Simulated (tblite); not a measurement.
Geometry relaxation of C7H10SSi (part 1 of 2)

The run: geometry relaxation of C7H10SSi. Method and program: GFN2-xTB geometry optimisation, gas phase (tblite 0.8.0).

It belongs to a series of runs on one base structure; here: constitutional isomer.

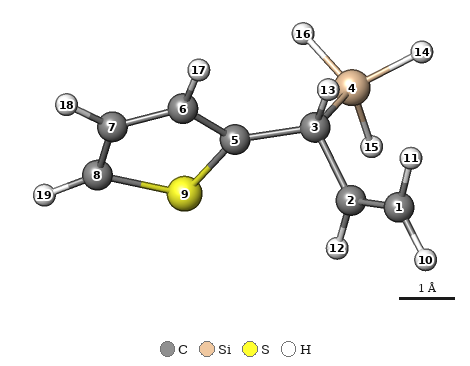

Figure 1. The starting structure (ball-and-stick view, seen at a tilt; atoms are numbered from 1 in the order of the input).

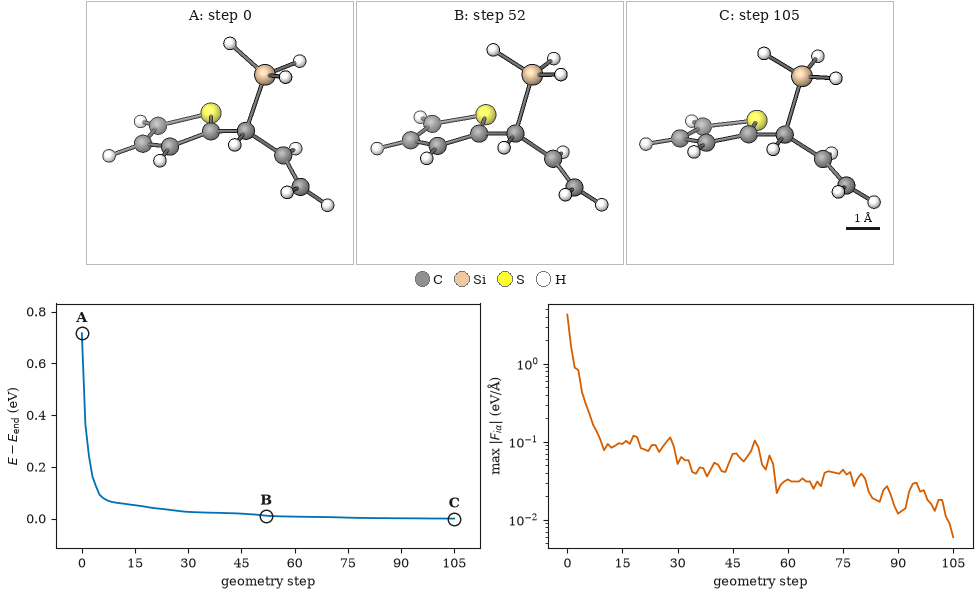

Figure 2. Frames of the relaxation (ball-and-stick view, seen at a tilt) above the curves, on which the letters mark them (steps are counted from 0).

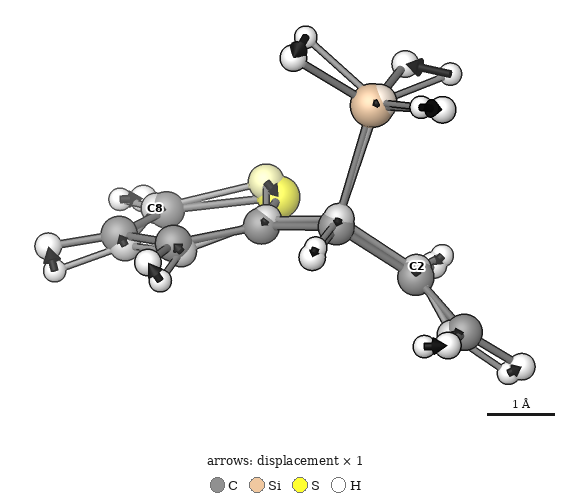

Figure 3. Start (faint) and end (solid) with the displacements as black arrows, at true length (ball-and-stick view, seen at a tilt). The two geometries are laid on each other by the best rigid fit. The energy falls by 0.717 eV in 105 geometry steps. Largest force component: 4.3 eV/Å at the start, 0.006 eV/Å at the end. The atom that moves furthest after the best rigid fit is H15 (0.75 Å). By element the largest moves are H 0.75 Å, S 0.30 Å, C 0.19 Å, Si 0.10 Å. Distances before and after: C6–C7 1.345 → 1.414 Å, C3–Si4 1.874 → 1.929 Å, C7–H18 1.118 → 1.076 Å, Si4–H15 1.494 → 1.461 Å. Among the angles that change: S9–C8–H19 131.0° → 119.1°, C7–C8–S9 102.0° → 111.9°, C3–C5–S9 129.7° → 121.3°. (Atoms are counted from 1 in the order of the input.)

These pictures come from the run below.

### Input file
```
{"job": {"kind": "relax", "xc": "GFN2-xTB", "basis": "xTB"}, "charge": 0, "multiplicity": 1}
C     -2.515300    -1.419200     0.518200
C     -1.633200    -0.458500     0.817400
C     -0.748600     0.058400    -0.275500
Si    -1.282400     1.812400    -0.661400
C      0.646300    -0.012900     0.204500
C      1.684800    -0.685200    -0.374900
C      2.886300    -0.612200     0.225000
C      2.994700     0.127900     1.376200
S      1.370500     0.714200     1.582700
H     -3.165200    -1.812800     1.294700
H     -2.566100    -1.753900    -0.525500
H     -1.545000    -0.088900     1.855200
H     -0.859000    -0.521800    -1.181100
H     -2.414900     1.698100    -1.595100
H     -1.828900     2.489300     0.553200
H     -0.225700     2.606300    -1.281500
H      1.527900    -1.263700    -1.304600
H      3.784500    -1.143600    -0.175400
H      3.879400     0.275200     1.970800
```

The first line tells a small driver script what to run in tblite; the rest is the geometry in Å.

Launched with:
```bash
OMP_NUM_THREADS=1 python <driver script> task.json out
```

### Output
```
step      E/eV     max force
  0    -679.84417    4.417
  1    -680.19689    1.860
  2    -680.31893    0.922
  3    -680.39880    0.918
  4    -680.43667    0.553
  5    -680.46898    0.355
  6    -680.48169    0.247
  7    -680.48942    0.196
  8    -680.49499    0.181
  9    -680.49814    0.128
 10    -680.50022    0.115
 11    -680.50197    0.114
 12    -680.50381    0.106
 13    -680.50572    0.134
 14    -680.50759    0.147
 15    -680.50936    0.110
 16    -680.51112    0.109
 17    -680.51308    0.116
 18    -680.51534    0.151
 19    -680.51773    0.142
 20    -680.51980    0.094
 21    -680.52144    0.084
 22    -680.52289    0.091
 23    -680.52435    0.111
 24    -680.52591    0.106
 25    -680.52758    0.084
 26    -680.52930    0.104
 27    -680.53106    0.102
 28    -680.53276    0.114
 29    -680.53414    0.088
 30    -680.53508    0.062
 31    -680.53573    0.074
 32    -680.53627    0.063
 33    -680.53680    0.061
 34    -680.53730    0.047
 35    -680.53772    0.047
 36    -680.53807    0.050
 37    -680.53838    0.051
 38    -680.53869    0.039
 39    -680.53903    0.053
 40    -680.53943    0.067
 41    -680.53987    0.060
 42    -680.54029    0.045
 43    -680.54070    0.048
 44    -680.54117    0.055
 45    -680.54185    0.079
 46    -680.54277    0.082
 47    -680.54376    0.064
 48    -680.54463    0.072
 49    -680.54555    0.086
 50    -680.54685    0.092
 51    -680.54844    0.119
 52    -680.54984    0.096
 53    -680.55080    0.069
 54    -680.55141    0.052
 55    -680.55186    0.075
 56    -680.55234    0.053
 57    -680.55269    0.029
 58    -680.55291    0.029
 59    -680.55314    0.036
 60    -680.55345    0.039
 61    -680.55371    0.038
 62    -680.55391    0.031
 63    -680.55409    0.034
 64    -680.55430    0.037
 65    -680.55449    0.033
 66    -680.55465    0.033
 67    -680.55482    0.030
 68    -680.55502    0.041
 69    -680.55526    0.038
 70    -680.55551    0.042
 71    -680.55575    0.046
 72    -680.55605    0.047
 73    -680.55646    0.053
 74    -680.55692    0.055
 75    -680.55735    0.054
 76    -680.55769    0.045
 77    -680.55798    0.042
 78    -680.55822    0.036
 79    -680.55840    0.038
 80    -680.55859    0.042
 81    -680.55877    0.037
 82    -680.55904    0.025
 83    -680.55914    0.020
 84    -680.55924    0.019
 85    -680.55931    0.020
 86    -680.55943    0.026
 87    -680.55956    0.028
 88    -680.55968    0.021
 89    -680.55975    0.017
 90    -680.55979    0.016
 91    -680.55985    0.016
 92    -680.55992    0.018
 93    -680.55999    0.026
 94    -680.56007    0.032
 95    -680.56017    0.033
 96    -680.56032    0.025
 97    -680.56050    0.028
 98    -680.56063    0.021
 99    -680.56069    0.016
100    -680.56072    0.015
101    -680.56076    0.023
102    -680.56081    0.024
103    -680.56086    0.016
104    -680.56088    0.011
105    -680.56090    0.009
```

### Trajectory as extended XYZ (Å, eV, eV/Å), 12 of the 106 frames kept, from step=0 to step=105
```
19
Properties=species:S:1:pos:R:3:forces:R:3 step=0 energy=-679.84417
C    -2.5153   -1.4192    0.5182    0.4660   0.6970   0.2470
C    -1.6332   -0.4585    0.8174   -0.9460  -1.0420  -0.1300
C    -0.7486    0.0584   -0.2755    0.4760   0.2510   1.4480
Si   -1.2824    1.8124   -0.6614   -0.8810   1.3500   0.0530
C     0.6463   -0.0129    0.2045    1.5330  -0.3230  -0.1710
C     1.6848   -0.6852   -0.3749   -2.3940  -1.1280  -2.7190
C     2.8863   -0.6122    0.2250    4.2850  -0.6970   0.8160
C     2.9947    0.1279    1.3762   -1.3460  -0.5880  -1.4370
S     1.3705    0.7142    1.5827   -0.4830   1.4610   1.9730
H    -3.1652   -1.8128    1.2947    0.0700  -0.1010  -0.5420
H    -2.5661   -1.7539   -0.5255   -0.2920  -0.1070   0.7970
H    -1.5450   -0.0889    1.8552    0.1690  -0.0790  -0.9100
H    -0.8590   -0.5218   -1.1811    0.1120  -0.3970  -0.0780
H    -2.4149    1.6981   -1.5951    0.1040  -0.0250   0.0230
H    -1.8289    2.4893    0.5532    0.3550  -0.2470  -0.3630
H    -0.2257    2.6063   -1.2815    0.0910  -0.0610   0.0400
H     1.5279   -1.2637   -1.3046    0.1520   0.3480   0.5880
H     3.7845   -1.1436   -0.1754   -0.8430   0.4580   0.2710
H     3.8794    0.2752    1.9708   -0.6280   0.2300   0.0930
19
Properties=species:S:1:pos:R:3:forces:R:3 step=10 energy=-680.50022
C    -2.5241   -1.4142    0.5264   -0.0070   0.0030   0.0380
C    -1.6295   -0.4866    0.8143    0.0190  -0.0250  -0.0560
C    -0.7064    0.0895   -0.2094    0.0430  -0.0380  -0.0720
Si   -1.3123    1.8635   -0.6550    0.0400  -0.0270   0.0070
C     0.7176   -0.0088    0.2016    0.0120   0.0020   0.0280
C     1.6888   -0.7162   -0.4371   -0.0200  -0.0100  -0.0570
C     2.9498   -0.6518    0.1933    0.0650   0.0240   0.0390
C     2.9297    0.1040    1.3159   -0.0610   0.0710   0.0670
S     1.3594    0.7522    1.6231   -0.0060   0.0360   0.0100
H    -3.1899   -1.8287    1.2611   -0.0430   0.0150   0.0780
H    -2.6247   -1.8051   -0.4739    0.0060   0.0010   0.0140
H    -1.5221   -0.0879    1.8152   -0.0160  -0.0610  -0.0180
H    -0.7918   -0.5131   -1.1187   -0.0410  -0.0230  -0.0710
H    -2.4164    1.6968   -1.6037    0.0220   0.0080   0.0310
H    -1.7957    2.5101    0.5605    0.0430   0.0620   0.0290
H    -0.2139    2.6055   -1.2729    0.0020  -0.0060   0.0220
H     1.5085   -1.2765   -1.3357   -0.0090  -0.0260  -0.0720
H     3.8299   -1.1496   -0.1725   -0.0020  -0.0090  -0.0180
H     3.7335    0.3263    1.9904   -0.0480   0.0030   0.0000
19
Properties=species:S:1:pos:R:3:forces:R:3 step=19 energy=-680.51773
C    -2.5436   -1.4281    0.5397    0.0300   0.0120   0.0100
C    -1.6196   -0.5201    0.7907   -0.0460   0.0580  -0.0030
C    -0.7112    0.0581   -0.2415    0.0170   0.0540  -0.0500
Si   -1.2847    1.8587   -0.6322    0.0210  -0.0190  -0.0440
C     0.7109   -0.0239    0.1702    0.0050   0.0080   0.0220
C     1.7012   -0.7135   -0.4547   -0.0360  -0.0240  -0.0640
C     2.9505   -0.6327    0.1964    0.0130   0.0230   0.0420
C     2.8977    0.1274    1.3153   -0.0160   0.0240   0.0480
S     1.3184    0.7615    1.5908   -0.0040   0.0140   0.0670
H    -3.2028   -1.7933    1.3061   -0.0270  -0.0640   0.0200
H    -2.6668   -1.8406   -0.4469   -0.0710  -0.0240  -0.0380
H    -1.4956   -0.1237    1.7877    0.0270   0.0290   0.0720
H    -0.8084   -0.5269   -1.1616   -0.0150  -0.0140  -0.0270
H    -2.4002    1.7080   -1.5645   -0.0470   0.0340  -0.0060
H    -1.7186    2.5514    0.5768    0.0230  -0.0400   0.0610
H    -0.1875    2.5979   -1.2532    0.0420  -0.0350  -0.0200
H     1.5365   -1.2708   -1.3560    0.0100  -0.0820  -0.1150
H     3.8362   -1.1302   -0.1537    0.0380   0.0110   0.0020
H     3.6779    0.3498    2.0136    0.0370   0.0350   0.0240
19
Properties=species:S:1:pos:R:3:forces:R:3 step=29 energy=-680.53414
C    -2.5730   -1.4321    0.5612    0.0320  -0.0150  -0.0220
C    -1.6281   -0.5332    0.7647   -0.0090   0.0120   0.0070
C    -0.7304    0.0320   -0.2878    0.0520  -0.0050   0.0000
Si   -1.2488    1.8580   -0.6357    0.0310  -0.0730   0.0250
C     0.6948   -0.0549    0.1269    0.0150   0.0060   0.0430
C     1.7180   -0.7159   -0.4786   -0.0200  -0.0110  -0.0020
C     2.9505   -0.6006    0.2081   -0.0340  -0.0030  -0.0250
C     2.8536    0.1539    1.3281    0.0060   0.0090  -0.0240
S     1.2522    0.7401    1.5671   -0.0210   0.0270   0.0580
H    -3.1917   -1.8025    1.3598   -0.0120   0.0230   0.0270
H    -2.7620   -1.8484   -0.4128   -0.0110  -0.0090  -0.0870
H    -1.4597   -0.1426    1.7589    0.0290   0.0230   0.0440
H    -0.8431   -0.5430   -1.2120   -0.0110  -0.0360   0.0070
H    -2.4189    1.7861   -1.5092   -0.0020   0.0390  -0.0090
H    -1.5836    2.5144    0.6250    0.0090   0.0040   0.0210
H    -0.1212    2.5400   -1.2695   -0.0190  -0.0050  -0.0480
H     1.5992   -1.2783   -1.3877   -0.0070  -0.0090  -0.0170
H     3.8624   -1.0702   -0.1166   -0.0130   0.0140  -0.0220
H     3.6200    0.4064    2.0329   -0.0150   0.0070   0.0230
```

Run time: the GFN2-xTB geometry optimisation behind this (19 atoms in its input) took 1.7 s of wall time on one thread of Arm Neoverse N1, with a peak memory of 0.18 GiB. The host was shared, so the time is rough.
